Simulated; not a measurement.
# A ladder of methods for CH3AlClI (SMILES [CH3][Al]([Cl])[I])

CH3AlClI: 7 atoms, total charge 0, spin state singlet. As SMILES, `[CH3][Al]([Cl])[I]`. The shape is that of a PBE0-D4/def2-TZVP optimisation.

Quantity: the electronic atomisation energy, in eV. The values are calculated. Electronic energies at fixed atoms, without zero-point motion or spin-orbit coupling.

```tsv
level	kind	program	value (eV)	less CCSD(T)/def2-SVP	CPU time (all runs)
HF/def2-SVP (core potential)	Hartree–Fock	unnamed code	18.69	-4.13	3.8 s
SVWN5/def2-SVP (core potential)	LDA	unnamed code	27.06	+4.24	8.5 s
r2SCAN/def2-SVP (core potential)	meta-GGA	unnamed code	24.34	+1.52	40 s
B3LYP/def2-SVP (core potential)	global hybrid	unnamed code	23.63	+0.81	16 s
CAM-B3LYP/def2-SVP (core potential)	range-separated hybrid	unnamed code	23.82	+1.00	17 s
B2PLYP/def2-SVP (core potential)	double hybrid	unnamed code	23.51	+0.69	20 s
MP2/def2-SVP (core potential)	perturbation theory	unnamed code	23.20	+0.38	4.8 s
CCSD(T)/def2-SVP (core potential)	coupled cluster or CI	unnamed code	22.82	0.00	30 s
CCSD/def2-SVP (core potential)	coupled cluster or CI	unnamed code	22.60	-0.22	23 s
```

Differences are taken from CCSD(T)/def2-SVP (core potential) for orientation; it has basis-set and higher-order errors of its own. Correlated wave functions underbind in double-zeta sets. The values span 18.69 to 27.06 eV. In the correlated wave-function rows the outer d shell of I is correlated, in sets not made for it. In so small a basis fixed costs decide the times, and correlated methods can beat functionals. CPU times are rough (shared hosts).

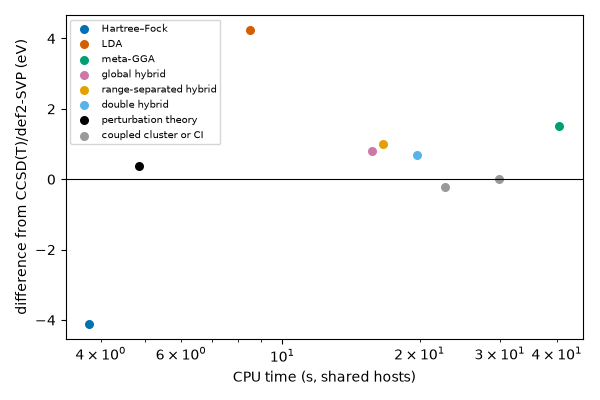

Difference from CCSD(T)/def2-SVP against processor time, one point a level.

Hardware for the timed runs behind this: one thread of Arm Neoverse V1. The machines were shared, and the program was a development build.
